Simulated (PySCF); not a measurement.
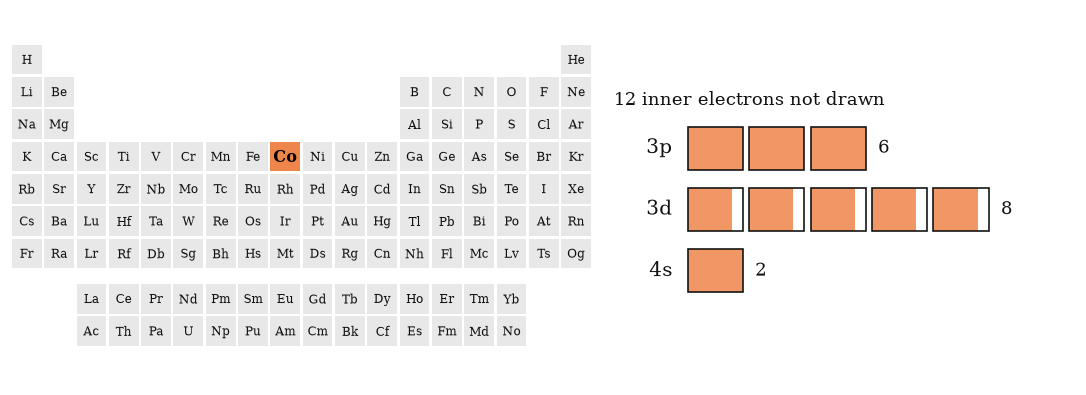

*Left, the place of cobalt in the periodic table; right, the outer shells of the nominal configuration: a box for each of the 2l + 1 orbitals, shaded by the share of the shell that is filled, with the electron count at the right.*

## Atomic calculation, with input and output: Co⁻

- system: Co⁻, configuration 1s2 2s2 2p6 3s2 3p6 3d8 4s2, multiplicity 3.
- method: unrestricted HF, aug-cc-pVQZ, non-relativistic, point nucleus (PySCF)

### Input
```python
from pyscf import gto, scf, dft, mp, cc
import basis_set_exchange as bse
mol = gto.M(atom="Co 0 0 0", charge=-1, spin=2, symmetry="D2h",
            basis=gto.basis.parse(bse.get_basis("aug-cc-pVQZ", elements=["Co"], fmt="nwchem")))
mf = scf.UHF(mol)
mf.irrep_nelec = {'Ag': (6, 4), 'B1g': (1, 1), 'B2g': (1, 1), 'B3g': (1, 1), 'B1u': (2, 2), 'B2u': (2, 2), 'B3u': (2, 2)}
mf.kernel()
```

The script is an equivalent of what the driver set up; the driver started from orbitals of its own, so the log can be shorter than this script's would be, and it computed the properties (radii, ⟨L²⟩, response) afterwards. It held the occupations shell by shell, which the script's counts by irreducible representation don't always enforce.

### Log (extracts)
```
damping factor = 0
level_shift factor = 0
DIIS = <class 'pyscf.scf.diis.CDIIS'>
diis_start_cycle = 1
diis_space = 10
diis_damp = 0
SCF conv_tol = 1e-09
SCF conv_tol_grad = None
number electrons alpha = 15  beta = 13
cycle= 1 E= -1381.36276841685  delta_E= -0.00722  |g|= 0.0358  |ddm|= 0.0315
cycle= 2 E= -1381.36294446354  delta_E= -0.000176  |g|= 0.00699  |ddm|= 0.00637
cycle= 3 E= -1381.36295443821  delta_E= -9.97e-06  |g|= 0.00439  |ddm|= 0.00571
cycle= 4 E= -1381.36295810638  delta_E= -3.67e-06  |g|= 0.00109  |ddm|= 0.00186
cycle= 5 E= -1381.36295987645  delta_E= -1.77e-06  |g|= 0.000352  |ddm|= 0.00464
cycle= 6 E= -1381.36296014998  delta_E= -2.74e-07  |g|= 0.000112  |ddm|= 0.00456
cycle= 7 E= -1381.36296023626  delta_E= -8.63e-08  |g|= 6.62e-05  |ddm|= 0.00411
cycle= 8 E= -1381.36296030489  delta_E= -6.86e-08  |g|= 4.75e-05  |ddm|= 0.00451
cycle= 9 E= -1381.36296039262  delta_E= -8.77e-08  |g|= 1.95e-05  |ddm|= 0.0097
cycle= 10 E= -1381.36296040891  delta_E= -1.63e-08  |g|= 3.1e-06  |ddm|= 0.00611
cycle= 11 E= -1381.36296040897  delta_E= -6.57e-11  |g|= 2.37e-07  |ddm|= 0.000432
converged SCF energy = -1381.36296040897  <S^2> = 2.1320742  2S+1 = 3.0867939
```

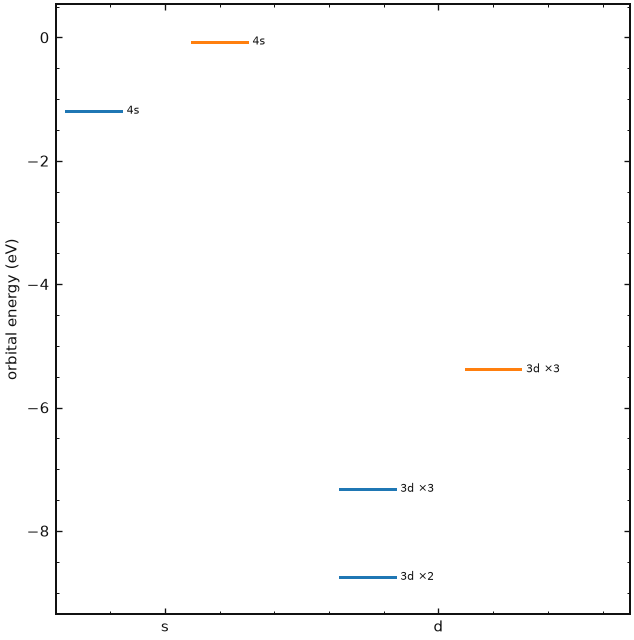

*Orbital energies of the mean field, from the top down to −8.74 eV, by angular momentum, α spin at the left of each column and β at the right; ×n counts the orbitals under one label.*

The highest filled orbital is 4s β at −0.0686 eV, the lowest empty one p β at 3.15 eV.

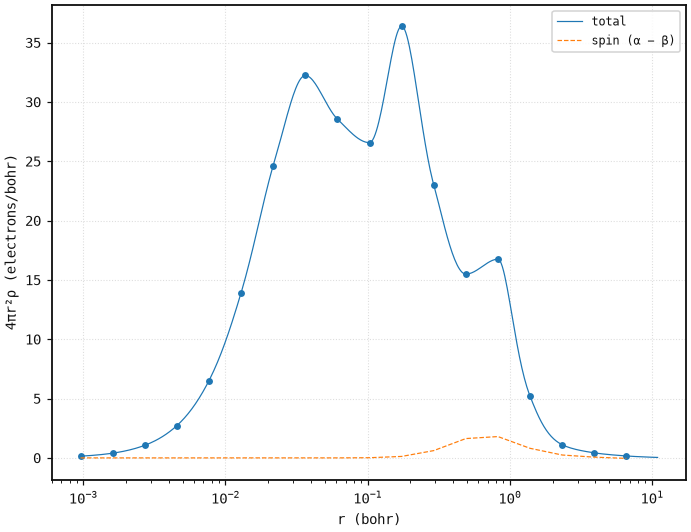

*Spherically averaged radial density 4πr²ρ of the mean field and its spin part; markers are the stored points, which are sparse, and the line is a monotone interpolation between them.*

The largest stored value is 36.4 electrons/bohr at r = 0.17 bohr. Root-mean-square radii of the shells: 2p 0.250, 2s 0.279, 3s 0.846, 3p 0.903, 3d 1.31, 4s 5.64 bohr.

### Key numbers

```
                                             quantity                      value
                                              outcome                  converged
                                         total energy         −1381.3630 hartree
                                       kinetic energy          1381.3315 hartree
−E/T (1 by the virial theorem at the basis-set limit)                     1.0000
                                                 ⟨S²⟩                      2.132
                                                 ⟨L²⟩                      12.04
                                       SCF iterations                         11
                                             hardware  1 CPU thread, shared host
                                             CPU time     97 s (integrals apart)
```

### Remarks

Limits: unstable response matrix: no polarizability.
